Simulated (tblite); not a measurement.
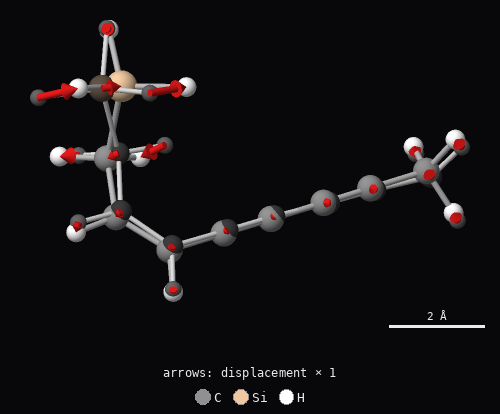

This is a relaxation of C8H10Si. The starting structure is drawn faded, the final one solid; red arrows show the displacements, at their true length. The two geometries are superimposed by the best rigid fit.

A ball-and-stick model, seen at a tilt.

These are results of GFN2-xTB geometry optimisation, gas phase in tblite, not measurements. 

Which element moves most?

Answer. Hydrogen: up to 1.09 Å, against 0.44 Å for silicon.

What happened in the run?

Answer. The atom that moves furthest after the best rigid fit is an H atom (1.09 Å). By element the largest moves are H 1.09 Å, Si 0.44 Å, C 0.28 Å. Near-neighbour distances that change, for instance: C–C 1.431 → 1.354 Å, C–C 1.437 → 1.401 Å, C–C 1.474 → 1.442 Å, C–Si 1.883 → 1.914 Å. Among the angles between lasting bonds that change: C–C–Si 104.2° → 110.4°, H–C–H 113.5° → 108.2°, H–C–H 113.1° → 108.8°. Among other motions, groups turn about C–C by about 25°. Over 161 geometry steps the energy falls by 0.369 eV.
